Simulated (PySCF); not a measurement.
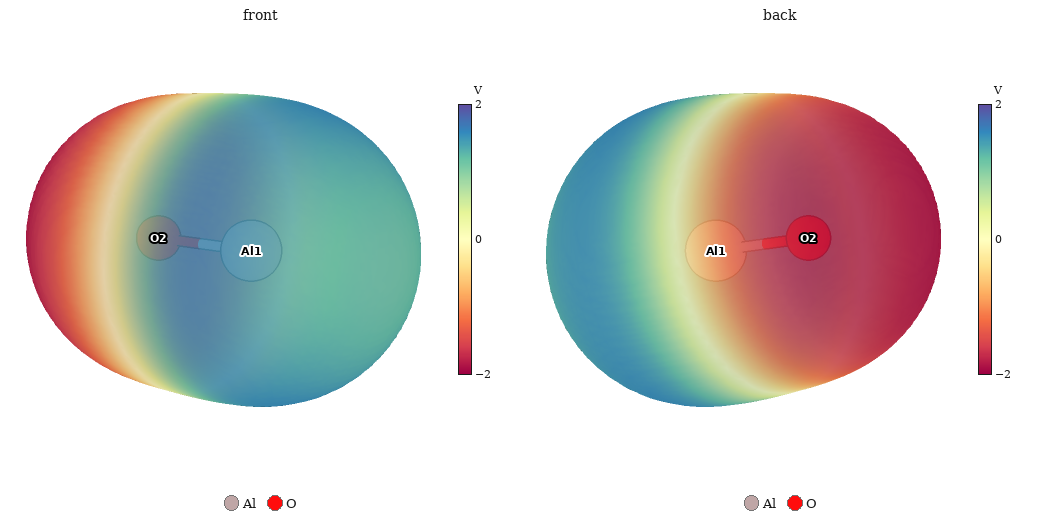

AlO (doublet). The electrostatic potential painted on the density surface at 0.001 e/bohr³, seen from the front and from behind; red is negative and blue positive.

All numbers below come from PBE0/def2-TZVPPD, non-relativistic Hamiltonian with scalar-relativistic core potentials where named, at a bond length of 1.624 Å in PySCF 2.14.0.

Q: Where is the surface potential most negative and most positive?

A: The most negative region (about −1.9 V, or −44 kcal/mol for a unit charge) lies over O2, the most positive (about +1.6 V, or +37 kcal/mol for a unit charge) over Al1. O2 is a likely acceptor of a hydrogen bond.
